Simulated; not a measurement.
**The alpha-In2Te3 ferroelectric layer monolayer between two gates**

Wanted: Fermi level and gate voltage of the alpha-In2Te3 ferroelectric layer monolayer as it is charged.

Method: plane-wave DFT, PBE-D3(BJ), built-in PAW, in the first sound run; inputs show where later runs differ.

## (1) Set-up

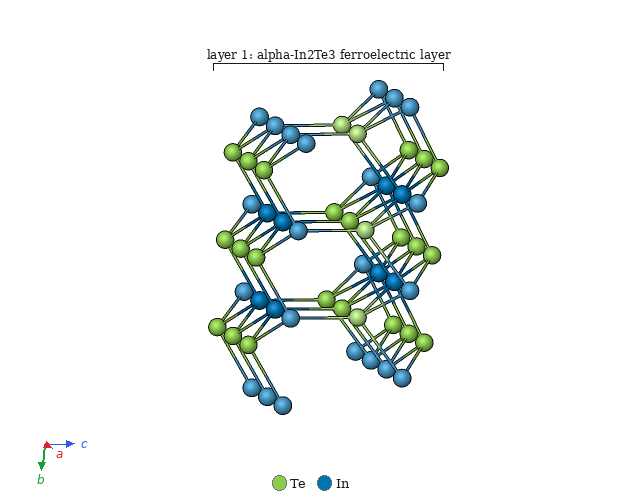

The starting structure, seen from the side, with the c axis across the page (tellurium green, indium blue). 2×2×1 cells are drawn. Some periodic images of atoms are drawn too.

The cell holds 5 atoms: 3 Te and 2 In. Cell: a = 4.400 Å, b = 4.400 Å, c = 45.752 Å, α = 90.0°, β = 90.0°, γ = 120.0°. Vacuum lies along c.

## (2) Relaxation

The starting cell is a guess, so the in-plane lattice and the atoms are relaxed first, with the slab cut off from its images along the normal.

Input file input.yaml:

```yaml
crystal:
  lattice:
    - [4.4, 0.0, 0.0]
    - [-2.2, 3.8105117767, 0.0]
    - [0.0, 0.0, 45.7523847111]
  atoms:
    - { symbol: Te, position: [0.0, 0.0, 0.4196502569] }
    - { symbol: In, position: [0.3333333333, 0.6666666667, 0.4511199784] }
    - { symbol: Te, position: [0.3333333333, 0.6666666667, 0.5123189742] }
    - { symbol: In, position: [0.6666666667, 0.3333333333, 0.5530287628] }
    - { symbol: Te, position: [0.0, 0.0, 0.5803497431] }
  periodic: [true, true, false]
kpoints:
  mp_grid: { grid: [12, 12, 1] }
hamiltonian:
  xc: pbe
  dispersion: d3bj
scf:
  occupations: { method: fermi_dirac, width: 0.05 }
  convergence: { dr2_threshold: 1.0e-09 }
relax:
  f_tol: 0.004
  max_steps: 90
  cell: {}
output:
  write_potential: true
  write_density: true
  volumetric_format: npy
```

Command:

```bash
> dft run input.yaml --threads 4 --pin off --max-ram 16384MiB --backend cpu --events-out ev --progress --plain --runs-dir out
```

Numbers of over 12 decimals in the logs are rounded to 6 here.

The program printed:

```text
Warning: relax.cell: scf.convergence.dr2_threshold = 1e-9 eV is looser than the 1.66054889835e-10 eV advised for a relaxation that steers and ends on the stress (1e-10 eV for each atom of the cell: 5, times the square of relax.cell.stress_2d_tol = 0.05 N/m over 17.4 Å (the atoms' height at the walk's start and 5 Å past either face), 2.881e-2 GPa, over a crystal's default 0.05). What an SCF threshold leaves in a stress goes as its square root, and in the free energy as the threshold itself, and one threshold admits the most on a small cell: [figures from the program's tests cut] Set scf.convergence.dr2_threshold to 1.66054889835e-10 eV or tighter. [rest of the remark cut]
Engine: dft, x86_64-unknown-linux-gnu
Pseudopotentials: kind: paw
Pseudopotential: Te, paw, valence charge 16, recommended cutoff 420 eV (normal), Te.paw
Pseudopotential: In, paw, valence charge 13, recommended cutoff 420 eV (normal), In.paw
Functional definition: PBE
  parameter kappa = 0.804
  parameter beta = 0.066725
  exchange = pbe_x(kappa = kappa, mu = beta*pi^2/3)
  correlation = pbe_c(beta = beta)
Crystal: 5 atoms, lattice volume = 767.096 Å³
Basis set: ecut = 420 eV, 15135 PW (Γ), exchange–correlation on 60×60×640 points (8 copies of the dense FFT grid, shifted against one another)
Bands: 45, of which v1, the nominal top of the filled ones, is band 37 counted from 1 (36 counted from 0)
Symmetry: 6 space group operations
Space group: P3m1 (ITA 156), of the structure as read, at distance tolerance 9.2e-5 Å
k-points: 19 of 144 (time reversal used)
Non-local potential: Te, projectors of the file, l = 0: 2, l = 1: 2, l = 2: 2, l = 3: 2
Non-local potential: In, projectors of the file, l = 0: 2, l = 1: 2, l = 2: 2, l = 3: 2
PAW form: soft (Blöchl's): semilocal exchange-correlation on the pseudo side does not see the compensation charge
PAW one-centre angular grid: Te, 590 points (default); XC on 64 Gauss nodes
PAW one-centre angular grid: In, 590 points (default); XC on 64 Gauss nodes
Initial density: superposition of atomic densities (neutral atoms: chi_scale 0, normalization atom), corrected by the library's trained network
Initial wavefunctions: pseudopotential atomic-orbital guess
Functional: x = pbe(κ = 0.804, μ = 0.219515), c = pbe(β = 0.066725)
SCF iter   1: F=—  HF=-32138.142026 eV  |F-HF|=—  |Δ(HF+E_count)|=         —  Δρ=8.70e-4  dr2=6.58e-2  ethr=1.77e-3  ⟨swp⟩=13.3  Hψ=5094  notcnv=0  defer=22
preconditioner: auto → Resta (q_TF=auto, 1.848 Å⁻¹)  ε∞=1.5  [insulator: Δε(μ)=0.755 eV  Ē_g=12.727 eV  σ=0.050 eV  W_gap=1.00  n_scr=104 (ndim 8)  ℏωp=8.9 eV  f_vac=0.752  D(μ)=0.00/eV (n_scr^D=0)  ε∞_Penn≈1.5  vacuum switching on, ρ_ref=1.2e-2 e/Å³]
SCF iter   2: F=—  HF=-32138.176963 eV  |F-HF|=—  |Δ(HF+E_count)|=   3.49e-2  Δρ=1.62e-3  dr2=6.50e-1  ethr=8.89e-5  ⟨swp⟩=5.7  Hψ=2096  notcnv=0  defer=33
SCF iter   3: F=—  HF=-32138.133872 eV  |F-HF|=—  |Δ(HF+E_count)|=   4.31e-2  Δρ=4.46e-4  dr2=3.23e-2  ethr=8.89e-5  ⟨swp⟩=4.9  Hψ=1716  notcnv=0  defer=41
SCF iter   4: F=—  HF=-32138.131712 eV  |F-HF|=—  |Δ(HF+E_count)|=   2.16e-3  Δρ=2.32e-4  dr2=1.24e-3  ethr=4.36e-5  ⟨swp⟩=2.3  Hψ=1051  notcnv=0  defer=39
SCF iter   5: F=—  HF=-32138.131828 eV  |F-HF|=—  |Δ(HF+E_count)|=   1.16e-4  Δρ=1.07e-4  dr2=1.16e-4  ethr=1.67e-6  ⟨swp⟩=3.1  Hψ=1282  notcnv=0  defer=39
SCF iter   6: F=—  HF=-32138.131915 eV  |F-HF|=—  |Δ(HF+E_count)|=   8.69e-5  Δρ=3.97e-5  dr2=2.33e-5  ethr=1.56e-7  ⟨swp⟩=2.9  Hψ=1568  notcnv=0  defer=39
SCF iter   7: F=—  HF=-32138.131927 eV  |F-HF|=—  |Δ(HF+E_count)|=   1.24e-5  Δρ=1.35e-5  dr2=2.28e-6  ethr=3.15e-8  ⟨swp⟩=2.6  Hψ=1366  notcnv=0  defer=39
SCF iter   8: F=—  HF=-32138.132029 eV  |F-HF|=—  |Δ(HF+E_count)|=   1.01e-4  Δρ=4.55e-6  dr2=2.88e-7  ethr=3.08e-9  ⟨swp⟩=2.9  Hψ=1596  notcnv=0  defer=39
SCF iter   9: F=—  HF=-32138.132029 eV  |F-HF|=—  |Δ(HF+E_count)|=   1.95e-7  Δρ=1.97e-6  dr2=3.93e-8  ethr=3.89e-10  ⟨swp⟩=3.1  Hψ=1726  notcnv=0  defer=39
SCF iter  10: F=—  HF=-32138.132029 eV  |F-HF|=—  |Δ(HF+E_count)|=   9.95e-8  Δρ=5.89e-7  dr2=3.16e-9  ethr=5.31e-11  ⟨swp⟩=3.7  Hψ=1845  notcnv=0  defer=39
SCF iter  11: F=-32138.132029 eV  HF=-32138.132029 eV  |F-HF|=8.73e-10  |Δ(HF+E_count)|=   8.02e-9  Δρ=1.71e-7  dr2=7.53e-10  ethr=1.35e-12  ⟨swp⟩=11.1  Hψ=5695  notcnv=0
SCF 1 converged in 11 iterations: F = -32138.132029 eV  dr2 = 7.53e-10
  greatest PAW one-centre occupation: 0.998 electrons in one spin orbital (limit 2), on the Te atom at site 2 (counted from 0), in its partial waves of l = 2
relax step   1: F+E_penalty+E_count = -32138.13202894 eV  Δ(F+E_penalty+E_count) = +0.000e0 eV  max|allowed force component| = 1.133e0 eV/Å  Δτ_max = 0.0000 Å  P = -0.642 N/m  Ω = 767.096 Å³  fix = [c, alpha, beta]  reactions: c -0.000 N/m  (11 SCF iters, accepted)
Crystal: 5 atoms, lattice volume = 758.779 Å³
Basis set: ecut = 420 eV, 14955 PW (Γ), exchange–correlation on 60×60×640 points (8 copies of the dense FFT grid, shifted against one another)
Initial density: handed on by an earlier stage of this run
Initial wavefunctions: those handed on with the density
iter 1 solved again at ethr=8.98e-4 eV; its pass at ethr=3.10e-3 eV (dr2=6.65e-1 eV) is discarded
SCF iter   1: F=—  HF=-32138.292638 eV  |F-HF|=—  |Δ(HF+E_count)|=         —  Δρ=3.55e-3  dr2=6.70e-1  ethr=8.98e-4  ⟨swp⟩=2.4  Hψ=4889  notcnv=0
preconditioner: auto → Resta (q_TF=auto, 1.851 Å⁻¹)  ε∞=1.5  [insulator: Δε(μ)=0.673 eV  Ē_g=12.728 eV  σ=0.050 eV  W_gap=1.00  n_scr=92 (ndim 8)  ℏωp=8.9 eV  f_vac=0.751  D(μ)=0.01/eV (n_scr^D=0)  ε∞_Penn≈1.5  vacuum switching on, ρ_ref=1.2e-2 e/Å³]
SCF iter   2: F=—  HF=-32139.174714 eV  |F-HF|=—  |Δ(HF+E_count)|=   8.82e-1  Δρ=1.07e-2  dr2=4.25e1  ethr=8.98e-4  ⟨swp⟩=5.6  Hψ=2524  notcnv=0  defer=43  recentre
preconditioner: auto → LDOS  [metal: Δε(μ)=0.043 eV  Ē_g=12.451 eV  σ=0.050 eV  W_gap=0.21  n_scr=92 (ndim 8)  ℏωp=8.9 eV  f_vac=0.751  D(μ)=4.30/eV (n_scr^D=14)  β→1.0]
SCF iter   3: F=—  HF=-32138.270803 eV  |F-HF|=—  |Δ(HF+E_count)|=   9.04e-1  Δρ=2.92e-3  dr2=5.07e-1  ethr=8.98e-4  ⟨swp⟩=5.7  Hψ=1653  notcnv=0  defer=34
SCF iter   4: F=—  HF=-32138.235280 eV  |F-HF|=—  |Δ(HF+E_count)|=   3.55e-2  Δρ=2.30e-3  dr2=1.55e-1  ethr=6.85e-4  ⟨swp⟩=3.3  Hψ=1242  notcnv=0  defer=43
SCF iter   5: F=—  HF=-32138.213592 eV  |F-HF|=—  |Δ(HF+E_count)|=   2.17e-2  Δρ=8.39e-4  dr2=3.13e-2  ethr=2.10e-4  ⟨swp⟩=4.7  Hψ=1416  notcnv=0  defer=46
SCF iter   6: F=—  HF=-32138.214885 eV  |F-HF|=—  |Δ(HF+E_count)|=   1.29e-3  Δρ=4.49e-4  dr2=5.83e-2  ethr=4.24e-5  ⟨swp⟩=3.6  Hψ=1523  notcnv=0  defer=33
[...]
SCF iter   9: F=—  HF=-32138.294531 eV  |F-HF|=—  |Δ(HF+E_count)|=   1.79e-8  Δρ=1.62e-6  dr2=3.97e-8  ethr=1.27e-9  ⟨swp⟩=2.3  Hψ=1104  notcnv=0  defer=41
SCF iter  10: F=—  HF=-32138.294531 eV  |F-HF|=—  |Δ(HF+E_count)|=   1.40e-8  Δρ=5.23e-7  dr2=2.84e-9  ethr=5.36e-11  ⟨swp⟩=3.1  Hψ=1641  notcnv=0  defer=41
SCF iter  11: F=-32138.294531 eV  HF=-32138.294531 eV  |F-HF|=3.46e-10  |Δ(HF+E_count)|=   1.18e-9  Δρ=1.60e-7  dr2=1.80e-10  ethr=1.35e-12  ⟨swp⟩=10.9  Hψ=5672  notcnv=0
SCF 3 converged in 11 iterations: F = -32138.294531 eV  dr2 = 1.80e-10
relax step   3: F+E_penalty+E_count = -32138.29453065 eV  Δ(F+E_penalty+E_count) = -8.387e-2 eV  max|allowed force component| = 5.749e-2 eV/Å  Δτ_max = 0.1089 Å  P = -0.634 N/m  Ω = 754.720 Å³  energy of the carried Pulay correction = +5.324e-4 eV  fix = [c, alpha, beta]  reactions: c -0.000 N/m  (11 SCF iters, accepted)
[...]
relax step   4: F+E_penalty+E_count = -32138.29934921 eV  Δ(F+E_penalty+E_count) = -4.819e-3 eV  max|allowed force component| = 3.354e-2 eV/Å  Δτ_max = 0.0208 Å  P = -0.282 N/m  Ω = 747.162 Å³  energy of the carried Pulay correction = +8.647e-4 eV  fix = [c, alpha, beta]  reactions: c -0.000 N/m  (10 SCF iters, accepted)
[...]
relax step   5: F+E_penalty+E_count = -32138.30055202 eV  Δ(F+E_penalty+E_count) = -1.203e-3 eV  max|allowed force component| = 9.362e-3 eV/Å  Δτ_max = 0.0032 Å  P = +0.014 N/m  Ω = 742.337 Å³  energy of the carried Pulay correction = +1.080e-3 eV  fix = [c, alpha, beta]  reactions: c +0.000 N/m  (9 SCF iters, accepted)
[...]
relax step   6: F+E_penalty+E_count = -32138.30055725 eV  Δ(F+E_penalty+E_count) = -5.227e-6 eV  max|allowed force component| = 4.519e-3 eV/Å  Δτ_max = 0.0015 Å  P = +0.003 N/m  Ω = 742.390 Å³  energy of the carried Pulay correction = +1.077e-3 eV  fix = [c, alpha, beta]  reactions: c +0.000 N/m  (7 SCF iters, accepted)
[...]
relax step   7: F+E_penalty+E_count = -32138.30055779 eV  Δ(F+E_penalty+E_count) = -5.373e-7 eV  max|allowed force component| = 3.992e-4 eV/Å  Δτ_max = 0.0003 Å  P = +0.001 N/m  Ω = 742.402 Å³  energy of the carried Pulay correction = +1.077e-3 eV  fix = [c, alpha, beta]  reactions: c +0.000 N/m  (6 SCF iters, accepted)
Initial wavefunctions: pseudopotential atomic-orbital guess (no wavefunctions were taken with the density)
iter 1 solved again at ethr=1.39e-6 eV; its pass at ethr=3.10e-3 eV (dr2=1.03e-3 eV) is discarded
SCF iter   1: F=—  HF=-32138.299377 eV  |F-HF|=—  |Δ(HF+E_count)|=         —  Δρ=2.15e-5  dr2=6.47e-7  ethr=1.39e-6  ⟨swp⟩=4.7  Hψ=8037  notcnv=0
eigensolver tolerance schedule: the retry pair's looser diagonalisation over-reported the residual by 1592.24 of it (diagonalisation noise at 2.52 of the residual, at the tolerance the schedule requests for it); recorded, not acted on — ethr = c·dr2/N_el stays at c = 1.0e-1
preconditioner: auto → Resta (q_TF=auto, 1.858 Å⁻¹)  ε∞=1.5  [insulator: Δε(μ)=0.717 eV  Ē_g=12.780 eV  σ=0.050 eV  W_gap=1.00  n_scr=92 (ndim 8)  ℏωp=9.0 eV  f_vac=0.751  D(μ)=0.00/eV (n_scr^D=0)  ε∞_Penn≈1.5  vacuum switching on, ρ_ref=1.2e-2 e/Å³]
SCF iter   2: F=—  HF=-32138.299489 eV  |F-HF|=—  |Δ(HF+E_count)|=   1.13e-4  Δρ=9.92e-6  dr2=1.81e-7  ethr=8.74e-10  ⟨swp⟩=4.3  Hψ=2692  notcnv=0
SCF iter   3: F=—  HF=-32138.299489 eV  |F-HF|=—  |Δ(HF+E_count)|=   2.32e-7  Δρ=3.57e-6  dr2=5.42e-7  ethr=2.45e-10  ⟨swp⟩=3.4  Hψ=1646  notcnv=0
SCF iter   4: F=—  HF=-32138.299489 eV  |F-HF|=—  |Δ(HF+E_count)|=   5.50e-8  Δρ=2.83e-6  dr2=1.20e-6  ethr=2.45e-10  ⟨swp⟩=2.3  Hψ=1267  notcnv=0
SCF iter   5: F=—  HF=-32138.299489 eV  |F-HF|=—  |Δ(HF+E_count)|=   7.39e-8  Δρ=9.89e-7  dr2=3.04e-8  ethr=2.45e-10  ⟨swp⟩=2.2  Hψ=1001  notcnv=0
SCF iter   6: F=—  HF=-32138.299489 eV  |F-HF|=—  |Δ(HF+E_count)|=   2.69e-9  Δρ=3.84e-7  dr2=1.17e-9  ethr=4.11e-11  ⟨swp⟩=2.3  Hψ=1209  notcnv=0
SCF iter   7: F=-32138.299489 eV  HF=-32138.299489 eV  |F-HF|=5.09e-11  |Δ(HF+E_count)|=  2.84e-10  Δρ=1.62e-7  dr2=2.25e-10  ethr=1.35e-12  ⟨swp⟩=13.9  Hψ=6171  notcnv=0
SCF 8 converged in 7 iterations: F = -32138.299489 eV  dr2 = 2.25e-10
relax step   8: F+E_penalty+E_count = -32138.29948942 eV  Δ(F+E_penalty+E_count) = +1.068e-3 eV  max|allowed force component| = 4.546e-4 eV/Å  Δτ_max = 0.0000 Å  P = -0.001 N/m  Ω = 742.402 Å³  fix = [c, alpha, beta]  reactions: c -0.000 N/m  stress off target by 6.55e-4 N/m on what of the cell is left free  SCF on the basis re-selected at this cell (its energy is not comparable with the rows above)  (7 SCF iters)
basis re-selected at this cell: Δ(F+E_penalty+E_count) = +1.068e-3 eV, ΔP = -0.001 N/m vs the last step (what re-selecting the basis moved, of the pressure what is left beyond the Pulay correction that the steps carried, after the strain that the cell walked since its last selection, with what the two solves' SCF thresholds leave and, on support functions, any second-order correction that the steps lacked; it is no m [...]
SCF converged after 7 iterations
Free energy (F): -32138.299489 eV
Harris-Foulkes:  -32138.299489 eV  (|F-HF|=5.09e-11)
Internal energy: -32138.299432 eV  (E = F + TS)
E sigma→0 (E₀):  -32138.299461 eV
Entropy (-TS):   -0.000058 eV (-0.012 meV/atom)
Fermi energy:    -4.622461 eV
--- Per-component energies (eV) ---
  E_band       = -1859.647592
  E_kinetic    = 1026.400984
  E_local      = -256793.773001  (includes V_loc(G=0)·N_el)
  E_nonlocal   = -195.007244
  E_hartree    = 128180.764663
  E_xc         = -801.683326
  E_vxc        = -508.629569  (∫ρ·V_xc dr)
  E_paw        = -22299.093352  (= ΣΔE_a)
  E_vpaw       = -1750.169366  (= ΣTr[D̂ρ^β])
  E_aug_tail   = -0.000520  (compensation charges beyond the density's cutoff)
  E_ewald      = 118745.504083
  E_disp       = -1.411719  (pairwise vdW)
  E_smearing   = -0.000058  (= −TS)
  E_closure    = -0.000000  (closes the sum)
  Σ components = -32138.299489   (vs F -32138.299489, Δ=0.00e0)
--- Forces (eV/Å), atoms counted from 1 ---
  atom   1  Te    -0.00000000     0.00000000    -0.00000942
  atom   2  In     0.00000000    -0.00000000     0.00024620
  atom   3  Te    -0.00000000     0.00000000    -0.00045420
  atom   4  In     0.00000000    -0.00000000     0.00001553
  atom   5  Te     0.00000000    -0.00000000     0.00020409
  max |Σ_I F_I| component: 2.20e-6 eV/Å
--- 2D stress c σ (N/m, compression-positive) ---
       -0.000655      -0.000000      -0.000000
       -0.000000      -0.000655      -0.000000
       -0.000000      -0.000000      -0.000000
  P = ½ c Tr σ = -0.0007 N/m
--- Band table (eV; the first three rows and the last of 19) ---
  k-point 0: bands = [... 33 lower, -5.3817, -5.3817, -5.1394, -5.1394, -4.2993, -3.4906, -2.0191, -1.4097, ... 4 higher]
  k-point 1: bands = [... 33 lower, -5.8437, -5.5943, -5.3729, -5.0491, -3.9571, -3.1600, -1.7727, -1.6301, ... 4 higher]
  k-point 2: bands = [... 33 lower, -6.1906, -5.9446, -5.8138, -5.0160, -3.6219, -2.9349, -2.0622, -1.3133, ... 4 higher]
  k-point 18: bands = [... 33 lower, -7.4138, -7.1056, -6.7075, -5.5200, -3.5422, -3.3618, -1.8420, -1.0241, ... 4 higher]
  the weakly bound empty levels are not read free of the cell's end (no_gap_told)
--- Relaxed structure (7 steps of the walk, 7 accepted, 1 SCFs on fresh bases) ---
  F+E_penalty+E_count = -32138.29948942 eV   max|allowed force component| = 4.546e-4 eV/Å   (the final SCF, on the basis selected at the relaxed cell)
  cell:  # Å, volume = 742.4018 Å³
    - [4.328599, 0, 0]
    - [-2.164299, 3.748676, 0]
    - [0, 0, 45.7523847111]
  atoms:
    - { symbol: Te, position: [-1.3656691358207148e-17, -3.330669073907782e-17, 0.421140] }
    - { symbol: In, position: [0.333333, 0.666667, 0.451369] }
    - { symbol: Te, position: [0.333333, 0.666667, 0.511129] }
    - { symbol: In, position: [0.666667, 0.333333, 0.550189] }
    - { symbol: Te, position: [-1.3039732923639401e-17, -3.330669073907782e-17, 0.582641] }
```

Elapsed: 75 s, on 4 threads of AMD EPYC 9R14 (Zen 4), shared host; peak memory 1.4 GiB; 4.8 min of CPU time.

Step by step:

| step | energy less that of the first step (eV) | largest force component (eV/Å) | volume (Å³) |
| --- | --- | --- | --- |
| 1 | 0.0000 | 1.1332 | 767.10 |
| 2 | -0.0786 | 0.8430 | 758.78 |
| 3 | -0.1625 | 0.0575 | 754.72 |
| 4 | -0.1673 | 0.0335 | 747.16 |
| 5 | -0.1685 | 0.0094 | 742.34 |
| 6 | -0.1685 | 0.0045 | 742.39 |
| 7 | -0.1685 | 0.0004 | 742.40 |
| 8* | -0.1675 | 0.0005 | 742.40 |

Relaxation steps marked * repeat the geometry before them on a plane-wave basis chosen anew for their cell, so energy and pressure can jump there.

Forces are held to the 6 operations that the run works with; a distortion that breaks them can't arise in this run.

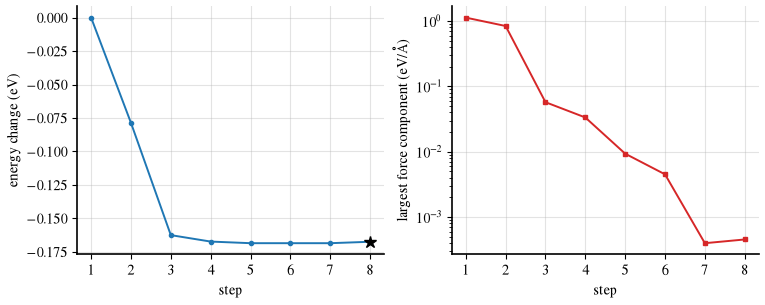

Energy and largest force along the relaxation. Stars mark steps on a basis chosen anew.

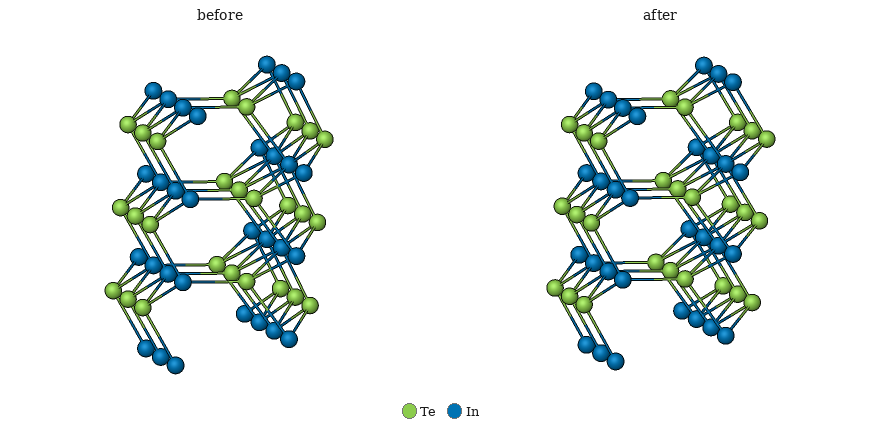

Before and after, at one scale.

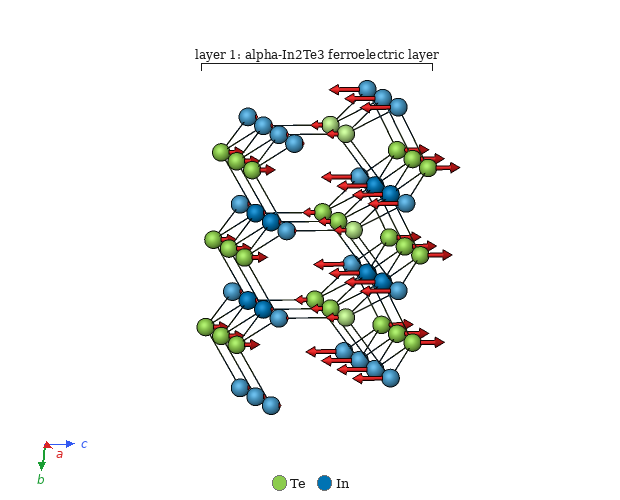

Displacements in the relaxation, exaggerated, measured against the changing cell; the longest in the cell stands for 0.13 Å. 2×2×1 cells are drawn. Some periodic images of atoms are drawn too.

```
cell as run  before  after  change
      a (Å)   4.400  4.329  -1.6 %
      b (Å)   4.400  4.329  -1.6 %
```

The atoms that moved most (Å, along periodic axes as changes of fractional coordinates times the final cell, across vacuum about the mean position):

```csv
atom,dx,dy,dz,length
In4,0.000,0.000,-0.130,0.130
Te5,0.000,0.000,0.105,0.105
Te1,0.000,0.000,0.068,0.068
Te3,0.000,0.000,-0.054,0.054
In2,0.000,0.000,0.011,0.011
```

Final coordinates:

```cif
data_structure
_symmetry_space_group_name_H-M 'P 1'
_symmetry_Int_Tables_number 1
_cell_length_a 4.3286
_cell_length_b 4.3286
_cell_length_c 45.7524
_cell_angle_alpha 90.000
_cell_angle_beta 90.000
_cell_angle_gamma 120.000
_cell_volume 742.40
loop_
_atom_site_label
_atom_site_type_symbol
_atom_site_fract_x
_atom_site_fract_y
_atom_site_fract_z
_atom_site_occupancy
Te1 Te 0.00000 0.00000 0.42114 1
In2 In 0.33333 0.66667 0.45137 1
Te3 Te 0.33333 0.66667 0.51113 1
In4 In 0.66667 0.33333 0.55019 1
Te5 Te 0.00000 0.00000 0.58264 1
```

The lattice constant a goes from 4.400 to 4.329 Å.

(Part 1 of 4 ends here.)

[Logs are printed without paths, hosts, clocks, repeated set-up lines and the standing remarks that a program may print on its own settings, such as how far it seeks lower states.]

[Hosts, paths, dates, database ids (printed as entryN), source tags and the programs' standing remarks are cut or masked in the printed files.]

[Maps of the electrostatic potential energy from the program leave out the sawtooth potential of an applied field or a dipole correction, so their vacuum need not be flat; planar profiles and work functions include it.]
